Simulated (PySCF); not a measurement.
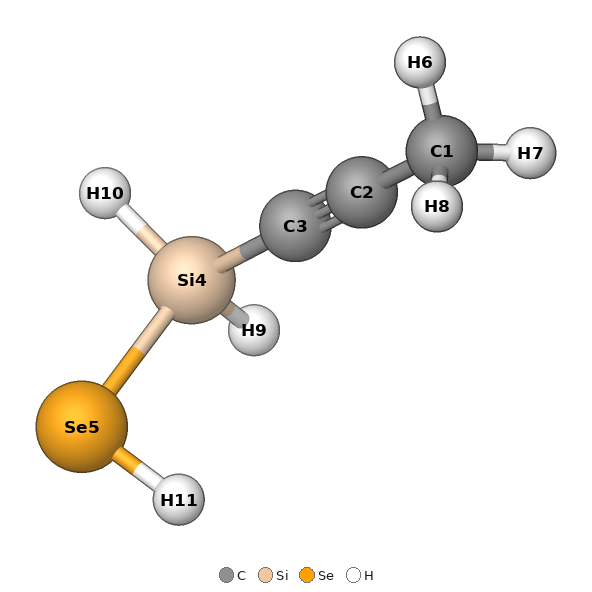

The computed structure is the end point of a GFN2-xTB optimisation. No frequency run is at hand to confirm it as a minimum. Method: delta-SCF UKS SCAN, pcX-2 on the ionised atom, pcseg-1 elsewhere, spin-free X2C (PySCF 2.14.0).

Give the core-electron binding energies (to vacuum; p and d levels without spin–orbit splitting) of C1 1s, C2 1s, C3 1s, Si4 1s, Si4 2p.

```tsv
atom	level	binding energy (eV)
C1	1s	291.7
C2	1s	290.4
C3	1s	289.6
Si4	1s	1847.1
Si4	2p	107.4
```

The geometry is semi-empirical. Around Se, Si such bond lengths and angles can be off by a tenth of an ångström or more and by several degrees, and values that hang on the shape move with them.

Run time: the PySCF run behind this (11 atoms in its input) took 75 s of wall time on one thread of Arm Neoverse N1, with a peak memory of 0.59 GiB. The host was shared, so the time is rough.
